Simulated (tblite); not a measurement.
C4H9N: molecular dynamics (part 1 of 2)

System: C4H9N (1-methylazetidine), SMILES CN1CCC1.
Method: GFN2-xTB Langevin dynamics, gas phase (tblite 0.8.0).

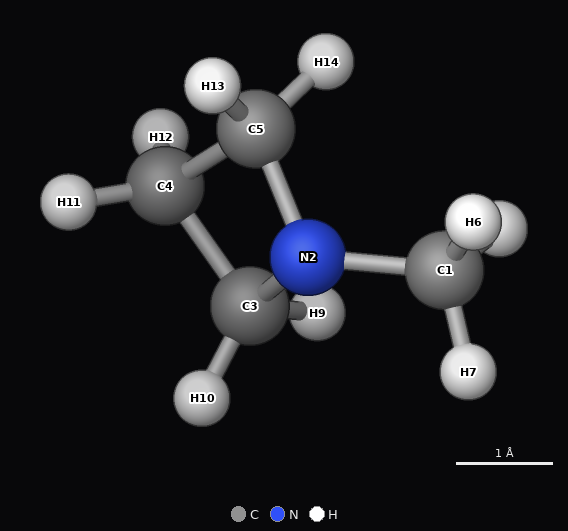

*The input geometry (ball-and-stick view, seen at a tilt; atoms are numbered from 1 in the order of the input).*

Key numbers:

| quantity | value |
| --- | --- |
| outcome | finished |
| mean temperature over the second half | 506 K |
| trajectory | 25 frames kept, 4200 fs |
| hardware | 1 CPU thread, shared host |
| wall time | 32 s |
| peak memory | 0.52 GiB |

The input:
```
{"job": {"dt": 0.5, "steps": 8000, "equilibration": 400, "friction": 0.005, "h_mass": 1.008, "temperature": 500, "xc": "GFN2-xTB", "basis": "xTB", "kind": "md"}, "charge": 0, "multiplicity": 1}
C     -1.765758    -0.119297     0.163698
N     -0.495709     0.090655    -0.474248
C      0.512006    -0.967338    -0.373937
C      1.584497     0.101035    -0.134849
C      0.421562     1.067061     0.117555
H     -2.361588     0.788401     0.070985
H     -2.284836    -0.933073    -0.342109
H     -1.673358    -0.371568     1.233928
H      0.370175    -1.630775     0.489272
H      0.596591    -1.568519    -1.280715
H      2.154162     0.342345    -1.027727
H      2.260825    -0.071086     0.698328
H      0.437240     2.020082    -0.413975
H      0.241479     1.250186     1.185129
```

The first line tells a small driver script what to run in tblite; the rest is the geometry in Å.

Run as:
```bash
OMP_NUM_THREADS=1 python <driver script> task.json out
```

What the program printed:
```
t/fs     T/K   E - E0/eV
     0.0    455.6    -0.0000
   175.0    321.0     0.5317
   350.0    640.9     0.6709
   525.0    414.8     0.9007
   700.0    561.3     0.6268
   875.0    274.7     1.0436
  1050.0    523.6     0.8698
  1225.0    536.1     0.6907
  1400.0    507.2     0.8652
  1575.0    644.2     0.7668
  1750.0    510.8     1.0290
  1925.0    566.5     0.5774
  2100.0    327.5     0.4907
  2275.0    594.2     0.3481
  2450.0    562.5     0.8136
  2625.0    378.7     0.5907
  2800.0    412.0     0.5861
  2975.0    570.7     0.4223
  3150.0    537.8     0.6714
  3325.0    561.0     0.6228
  3500.0    561.5     0.7834
  3675.0    587.0     0.5990
  3850.0    462.2     0.6821
  4025.0    440.9     0.7397
  4200.0    576.2     0.7501
```

Trajectory as extended XYZ (Å, eV, eV/Å), 25 frames, from step=0 to step=8400:
```
14
Properties=species:S:1:pos:R:3:forces:R:3 step=0 time_fs=0.0 energy=-436.76928 temperature=455.6
C    -1.7658   -0.1193    0.1637   -0.0010   0.0000   0.0020
N    -0.4957    0.0907   -0.4742   -0.0010   0.0020   0.0000
C     0.5120   -0.9673   -0.3739    0.0000   0.0000   0.0000
C     1.5845    0.1010   -0.1348   -0.0020   0.0010  -0.0010
C     0.4216    1.0671    0.1176    0.0030   0.0000   0.0010
H    -2.3616    0.7884    0.0710    0.0030   0.0000  -0.0010
H    -2.2848   -0.9331   -0.3421    0.0040   0.0010   0.0010
H    -1.6734   -0.3716    1.2339   -0.0010  -0.0020  -0.0010
H     0.3702   -1.6308    0.4893   -0.0020  -0.0020   0.0010
H     0.5966   -1.5685   -1.2807    0.0000  -0.0020  -0.0020
H     2.1542    0.3423   -1.0277   -0.0010  -0.0010   0.0020
H     2.2608   -0.0711    0.6983   -0.0010   0.0030   0.0000
H     0.4372    2.0201   -0.4140    0.0000   0.0000   0.0000
H     0.2415    1.2502    1.1851    0.0010  -0.0010  -0.0020
14
Properties=species:S:1:pos:R:3:forces:R:3 step=350 time_fs=175.0 energy=-436.23755 temperature=321.0
C    -2.0005   -0.3078   -0.3567    1.4710   1.6150   1.9140
N    -0.6059   -0.0039   -0.6852   -0.3230   0.0060   0.2840
C     0.2885   -1.1460   -0.4743   -0.3060   0.5000   0.9910
C     1.3330   -0.1998    0.0980   -0.3020   0.1590   1.8400
C     0.2754    0.8826    0.0708   -0.3870   1.5980  -0.5180
H    -2.5838    0.6032   -0.1714    0.1930  -0.0740  -0.4140
H    -2.2449   -0.7745   -1.2501   -1.4240  -1.3060  -0.9330
H    -2.0534   -0.8700    0.6150   -0.2090  -0.1500  -0.8900
H    -0.1416   -1.8789    0.2196    0.2320  -0.1230  -0.0450
H     0.5991   -1.5815   -1.3868    0.1350  -0.7510  -0.9020
H     2.1376   -0.0960   -0.5486    1.3700   0.5240  -1.2820
H     1.7615   -0.2982    1.1074   -0.3400  -0.6390  -0.2080
H     0.4959    1.8275   -0.5052   -0.0080  -0.7980   0.1800
H    -0.0652    1.2669    1.0476   -0.1020  -0.5610  -0.0170
14
Properties=species:S:1:pos:R:3:forces:R:3 step=700 time_fs=350.0 energy=-436.09837 temperature=640.9
C    -2.2106   -0.3828   -0.2986   -2.9730   0.2940   0.3240
N    -0.8661   -0.4645   -0.5154    3.3380  -0.8170   0.0450
C    -0.0338   -1.3891    0.2843    1.2090  -0.0660   0.2610
C     1.1398   -0.3774    0.0982   -0.0650  -0.6390   2.1830
C     0.1345    0.6576   -0.3045   -2.2650  -0.6170   0.8040
H    -2.5827    0.5228   -0.7440   -0.1750   0.6750  -0.5830
H    -2.8087   -1.2012   -0.8317    0.9040   0.6080   1.0150
H    -2.5343   -0.2432    0.7732    0.1450  -0.7160  -0.3090
H    -0.2442   -1.6103    1.3668   -0.4640   1.0520  -0.4840
H     0.1334   -2.4272   -0.0535   -0.1890   0.4890  -0.8500
H     1.8314   -0.5873   -0.6569    0.5780  -0.6100  -1.5270
H     1.7997   -0.2258    0.9683   -0.6320   0.2530   0.1670
H     0.3908    1.1963   -1.1785   -0.0260   0.4800  -1.0450
H    -0.2777    1.3755    0.4405    0.6140  -0.3850  -0.0010
14
Properties=species:S:1:pos:R:3:forces:R:3 step=1050 time_fs=525.0 energy=-435.86857 temperature=414.8
C    -2.0401    0.0257    0.3258    1.7520   2.0090   0.0800
N    -1.0930   -0.7214   -0.4787   -0.8590  -0.6510   0.9090
C    -0.0159   -1.4674    0.2862   -2.5780  -0.4410   0.6260
C     0.9488   -0.3662   -0.0116    0.7440  -0.3990  -0.5900
C    -0.0928    0.1250   -1.0258    2.4050   0.8110  -2.8050
H    -2.3164    0.9597   -0.3029    0.0060  -1.5300   1.3340
H    -2.8226   -0.5846    0.6179   -1.9320  -1.0390  -0.1370
H    -1.6208    0.3239    1.3566   -0.0260   0.2830  -1.2730
H    -0.3442   -1.8689    1.3062    0.6840   0.9470  -1.0400
H     0.1661   -2.3031   -0.3492    0.3810  -0.9350  -0.2560
H     1.9193   -0.7843   -0.3095   -0.1080   0.6100  -0.2370
H     1.0639    0.3516    0.7501    0.2950   0.7020   1.0520
H     0.2193   -0.1159   -2.1575   -0.7630  -0.0180   1.9790
H    -0.2931    1.2109   -1.0713   -0.0030  -0.3500   0.3570
14
Properties=species:S:1:pos:R:3:forces:R:3 step=1400 time_fs=700.0 energy=-436.14243 temperature=561.3
C    -2.1272    0.8786   -0.3021   -1.3790  -1.1700   1.2030
N    -1.1375   -0.1727   -0.3260   -0.6000  -0.5870   0.0330
C    -0.3094   -0.3688    0.8656    0.3130   1.6340   1.2900
C     0.9266   -0.2515    0.0410    2.3090   1.3430  -1.5800
C     0.0197    0.1634   -1.1702    0.8580  -0.4390   0.7090
H    -2.2205    1.1635   -1.3070    0.0160   1.0180  -1.2650
H    -3.2124    0.5252   -0.0728    1.7900   0.2180   0.3150
H    -1.8219    1.6832    0.3942   -0.3860  -0.0460  -0.3910
H    -0.3906    0.5298    1.5902   -0.1100  -1.1630  -0.6340
H    -0.2548   -1.2920    1.4498   -1.0810   0.0370  -0.2320
H     1.4961   -1.1785   -0.0946   -0.3800   0.0760  -0.1510
H     1.7250    0.5271    0.2893   -1.1250  -0.7480  -0.0010
H     0.1749   -0.4362   -2.0893   -0.4340   0.1140   0.4850
H     0.0507    1.2306   -1.4534    0.2090  -0.2870   0.2200
14
Properties=species:S:1:pos:R:3:forces:R:3 step=1750 time_fs=875.0 energy=-435.72564 temperature=274.7
C    -2.0686    0.8868   -0.3982    0.0970  -0.5210  -0.8050
N    -1.1135   -0.2462   -0.1742   -1.6860   0.7390  -2.4600
C    -0.1781   -0.4328    0.9203    0.1910  -0.5590  -1.7610
C     0.7254   -1.2067   -0.1655    0.7520   2.9910   1.7040
C    -0.0710   -0.3709   -1.2491    0.3080  -0.4730   4.1340
H    -3.0546    0.6000   -0.8492    0.8740  -0.7030   0.0500
H    -2.4043    1.2898    0.5360    0.4940   0.6500   0.5530
H    -1.6906    1.6526   -1.1608    0.0020  -0.6560   1.3920
H     0.1205    0.4938    1.3629    1.1580   0.9430  -0.2040
H    -0.4988   -0.9775    1.7808   -0.7400  -1.0250   0.2390
H     0.4696   -2.2549   -0.1424    0.2010   0.0790  -0.2240
H     1.8266   -0.9612    0.0377   -1.3630  -0.6890  -0.7550
H    -0.2611   -0.9154   -2.0992   -0.9860  -1.1170  -1.8050
H     0.2914    0.6132   -1.4932    0.6980   0.3410  -0.0580
14
Properties=species:S:1:pos:R:3:forces:R:3 step=2100 time_fs=1050.0 energy=-435.89950 temperature=523.6
C    -1.7863    0.5801   -0.5632    1.2570  -0.2540  -1.4460
N    -0.9272   -0.4957   -0.0440    0.7790   1.6460   0.4230
C     0.5689   -0.3858    0.3054   -0.9880   1.0460   0.1290
C     0.6777   -1.7793   -0.1799    0.6840  -1.9510  -1.3020
C    -0.6238   -1.6394   -0.8928   -2.1380   0.1430   1.2000
H    -2.6525    0.0891   -1.0519    0.2420   0.2150   0.7410
H    -2.0776    1.2656    0.2468    0.1710  -0.2910  -0.5700
H    -1.3040    1.1520   -1.4858   -0.4600  -0.5610   1.7060
H     1.1756    0.2634   -0.4023   -0.7630  -0.0470   1.1820
H     0.7961   -0.2904    1.4090   -0.3480   0.5380  -1.3180
H     0.7499   -2.5981    0.5163   -0.1750   0.0140   0.4880
H     1.3098   -1.9949   -1.0012    1.9540  -0.0240  -0.2430
H    -1.3530   -2.4104   -0.6682   -0.3380  -0.4100  -0.4910
H    -0.5803   -1.4005   -1.9443    0.1240  -0.0630  -0.4980
14
Properties=species:S:1:pos:R:3:forces:R:3 step=2450 time_fs=1225.0 energy=-436.07861 temperature=536.1
C    -1.8201   -0.0555   -0.0478    0.6640  -1.3740  -0.0710
N    -0.7944   -1.1112    0.0611   -0.4210   0.8440   0.3440
C     0.6208   -0.7924   -0.3026   -2.6630  -0.5270  -1.2160
C     0.7451   -2.2772   -0.7642   -1.5780   0.3750   1.3830
C    -0.8974   -2.3087   -0.7259    2.2660  -1.4960  -0.6360
H    -2.7930   -0.6127   -0.0069    0.7230   0.9450  -0.4570
H    -1.7307    0.5683    0.8389   -0.0760   0.1490  -0.0690
H    -1.5820    0.5408   -0.9606   -0.8740  -0.2340   0.3910
H     0.6255   -0.1403   -1.2014    0.2790   0.1040   0.3920
H     1.0355   -0.3089    0.5624    0.9740  -0.2980   0.0320
H     1.1698   -2.8175    0.1042   -0.2860  -0.2160  -0.9140
H     1.2066   -2.4818   -1.7196    0.1440   0.0220   0.1380
H    -1.2929   -3.2589   -0.2470    0.2450   1.2430   0.0130
H    -1.3935   -2.2854   -1.7399    0.6020   0.4650   0.6680
14
Properties=species:S:1:pos:R:3:forces:R:3 step=2800 time_fs=1400.0 energy=-435.90410 temperature=507.2
C    -1.4700   -0.2363    0.2938   -0.3530  -1.3370  -0.8190
N    -0.6785   -1.3257   -0.2398   -0.5650   0.7470   1.0200
C     0.5473   -1.0150   -0.8364    2.9120  -0.6510   0.9630
C     0.4738   -2.2627   -1.6622   -0.3590  -2.5980  -1.5200
C    -0.9884   -2.4314   -1.1247    1.2640  -0.8950   1.2010
H    -2.4359   -0.7249    0.3250   -0.6950   0.7760   0.3240
H    -1.1545    0.0934    1.2949    0.0780  -0.2670  -0.4070
H    -1.4008    0.5714   -0.4344   -0.4870   0.5010   0.2250
H     0.8231   -0.1347   -1.3721   -0.8450   1.1920  -0.7260
H     1.3357   -1.0280   -0.0312    0.0130  -0.2500  -0.4090
H     1.2012   -3.1011   -1.3561   -1.1340   1.1840  -0.4520
H     0.4140   -2.2516   -2.8001    0.6310   0.4940   1.3610
H    -1.1330   -3.3868   -0.5497   -0.0480   0.6290  -0.2430
H    -1.7850   -2.3766   -1.8400   -0.4130   0.4740  -0.5180
14
Properties=species:S:1:pos:R:3:forces:R:3 step=3150 time_fs=1575.0 energy=-436.00247 temperature=644.2
C    -1.0652    0.0967    0.4645    0.0970  -1.7840   0.4340
N    -0.2278   -0.9258   -0.1700    0.5000   0.1650  -2.2460
C     0.4834   -0.4418   -1.4320    1.5930   2.8520   3.0850
C     0.0381   -1.4895   -2.3085    0.4510  -3.3010   2.4900
C    -0.8751   -1.9111   -1.1004    1.8690  -0.9620  -0.0200
H    -1.7570   -0.5038    1.1170    0.2210   0.8360  -0.6510
H    -0.4277    0.6753    1.1375   -0.0970   0.1130  -0.3050
H    -1.5772    0.7213   -0.2757   -0.1950   0.0370   0.3210
H     0.0594    0.5044   -1.6501   -0.5250   1.3050  -0.6050
H     1.5687   -0.2180   -1.3074   -0.4200  -0.5730   0.0930
H     0.8380   -2.2321   -2.4264   -0.2860  -0.0650  -0.2700
H    -0.3797   -1.2764   -3.2060   -1.3330   0.7860  -2.4420
H    -0.5764   -2.9317   -0.7974   -0.4790   0.2770   0.2010
H    -1.9113   -1.8604   -1.2501   -1.3960   0.3140  -0.0870
14
Properties=species:S:1:pos:R:3:forces:R:3 step=3500 time_fs=1750.0 energy=-435.74032 temperature=510.8
C    -1.0531    0.5843    0.6480   -0.4740   1.5800  -1.1830
N    -0.0189    0.0596   -0.2565   -1.5660  -0.2390   1.6490
C     0.1479    0.6361   -1.5695    1.4740  -2.3230  -0.6660
C     0.7870   -0.8116   -1.9004   -0.7760   0.8650  -2.3350
C    -0.1018   -1.3648   -0.6850    2.4530   3.3940  -2.4980
H    -1.8678    1.1709    0.0309    0.8420  -1.3370   0.9010
H    -1.5105   -0.1756    1.3069    0.3770   0.4550  -0.5480
H    -0.5966    1.4111    1.2307   -0.1220  -0.6440   0.0910
H    -0.7398    0.8538   -2.2087    0.3210  -0.0540   0.6460
H     0.9088    1.4236   -1.6095   -0.4840   0.1200   0.0440
H     1.8919   -0.7596   -1.7647   -1.0130  -0.3210   0.5320
H     0.6874   -1.1636   -3.0298   -0.3680   0.3470   2.2360
H     0.5188   -2.0174   -0.1662    0.2920  -1.1980   1.4300
H    -1.0737   -1.6591   -0.9636   -0.9570  -0.6450  -0.2980
14
Properties=species:S:1:pos:R:3:forces:R:3 step=3850 time_fs=1925.0 energy=-436.19189 temperature=566.5
C    -1.4882    0.1396   -0.2449   -2.4530   1.0810   0.9340
N    -0.1501    0.0269   -0.6163    1.2140  -1.1450  -0.9810
C     0.3350    0.5843   -1.8920   -0.2680   0.1250   0.2520
C     1.1981   -0.7062   -2.1215   -0.1780   1.1930   1.1450
C     0.3217   -1.2984   -1.0569    0.2750  -0.8350   2.8830
H    -2.3109    0.2377   -1.0442    1.0670  -0.6870   0.2840
H    -1.8146   -0.6440    0.5000    0.5420   0.6280  -0.9040
H    -1.5897    1.1150    0.2679   -0.0120  -0.2050   0.1760
H    -0.5504    0.8381   -2.5276    0.8210  -0.5840  -0.2630
H     0.8848    1.4973   -1.7233    0.3240   0.3920  -0.0700
H     2.2029   -0.6419   -1.6270   -0.6760   0.3570  -1.2050
H     1.1728   -1.1637   -3.0814    0.2370  -0.1720  -0.5890
H     0.8805   -1.7756   -0.1718   -0.5720   0.2220  -1.1260
H    -0.4886   -1.9586   -1.3100   -0.3210  -0.3710  -0.5360
14
Properties=species:S:1:pos:R:3:forces:R:3 step=4200 time_fs=2100.0 energy=-436.27853 temperature=327.5
C    -1.6058   -0.0123   -0.4710    1.7630  -2.1510  -1.3560
N    -0.1480   -0.1482   -0.7809   -1.4790   1.0350  -0.5830
C     0.1150    0.4671   -2.1003    0.3600   0.5640   0.5870
C     1.1061   -0.6731   -2.4440   -1.0890  -0.2820   1.7460
C     0.4578   -1.3883   -1.1924    0.2580  -0.0980  -0.8720
H    -2.2460   -0.3401   -1.3513    0.4830   0.5420   0.8180
H    -1.8359   -0.6386    0.3624   -0.2250  -0.1920   0.6300
H    -1.5977    1.0024   -0.2541   -1.0290   1.6690   0.3900
H    -0.8532    0.5345   -2.6634    1.0680  -0.1080  -0.1630
H     0.5575    1.4795   -1.9603   -0.2710  -0.4990  -0.4050
H     2.1478   -0.4744   -2.2429    0.1000   0.4070  -0.0080
H     1.0180   -1.1652   -3.3807   -0.2910  -0.3180  -0.7090
H     1.1416   -1.7428   -0.4419    0.4520  -0.2910   0.2800
H    -0.2664   -2.1698   -1.4059   -0.1020  -0.2780  -0.3550
```

Hardware: one thread of Arm Neoverse V1. The machine was shared with other jobs.
